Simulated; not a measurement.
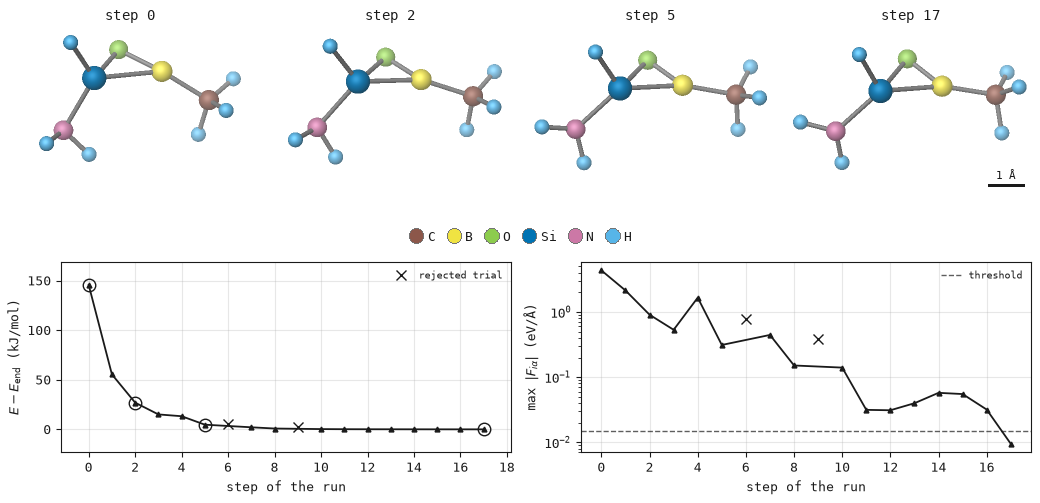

Frames of a relaxation of CH6BNOSi, marked on the history of the run. Style: ball-and-stick. Shown at a tilt.

The run was meant to prepare an end point of a later path (inversion) calculation, from a guessed geometry; whether the relaxed structure still is that end point isn't judged here.

The calculation used RKS B3LYP-D4/def2-SVP.

The input:
```yaml
crystal:
  periodic: [false, false, false]
  atoms:
    - { symbol: C, position_ang: [-1.24, -1.6101, 0.284] }
    - { symbol: B, position_ang: [-0.2025, -0.5779, 0.855] }
    - { symbol: O, position_ang: [1.1819, -0.2713, 1.0878] }
    - { symbol: Si, position_ang: [0.7478, 1.1849, 0.4536] }
    - { symbol: "N", position_ang: [1.3069, 1.3276, -1.2269] }
    - { symbol: H, position_ang: [-2.2873, -1.0691, 0.3196] }
    - { symbol: H, position_ang: [-1.2698, -2.4974, 0.8738] }
    - { symbol: H, position_ang: [-1.0044, -1.7853, -0.79] }
    - { symbol: H, position_ang: [1.0178, 2.2569, 1.4535] }
    - { symbol: H, position_ang: [1.0728, 2.3032, -1.5025] }
    - { symbol: H, position_ang: [0.7422, 0.6816, -1.787] }
basis:
  gaussian: { orbitals: def2-SVP }
hamiltonian:
  xc: b3lyp
  dispersion: d4
relax:
  f_tol: 0.015
  max_steps: 40
output:
  orbitals: {}
```

Command:
```bash
dft run input.yaml --threads 2 --pin off --max-ram 3072MiB --backend cpu --events-out ev --progress --plain --runs-dir out
```

**Describe the path.**

Over 15 accepted moves (17 points after the start) the energy falls by 145.7 kJ/mol. Largest force component: 4.3 eV/Å at the start, 0.0095 eV/Å at the end. The line search rejected the trial steps at points 6, 9 of the run, counted from 0. H10 moves most after the best rigid fit: 1.08 Å. Largest moves by element: H 1.08 Å, Si 0.42 Å, B 0.41 Å, N 0.38 Å, O 0.35 Å, C 0.24 Å. Near-neighbour distances that change, for instance: O3–Si4 1.647 → 1.809 Å, B2–Si4 2.042 → 1.921 Å, B2–O3 1.437 → 1.340 Å, C1–H6 1.179 → 1.104 Å. Among the angles between lasting bonds that change: C1–B2–Si4 143.4° → 161.8°, Si4–N5–H10 104.8° → 122.7°, Si4–N5–H11 107.0° → 122.8°. Cost: 39 s on 2 threads of AMD EPYC 7R13 Processor (Zen 3), with other jobs on the host, peak memory 0.25 GiB. From step 0 to 2: H11 moves most (0.39 Å), energy −118.8 kJ/mol. From step 2 to 5: H10 moves most (0.58 Å), energy −22.2 kJ/mol. From step 5 to 17: H10 moves most (0.30 Å), energy −4.71 kJ/mol.
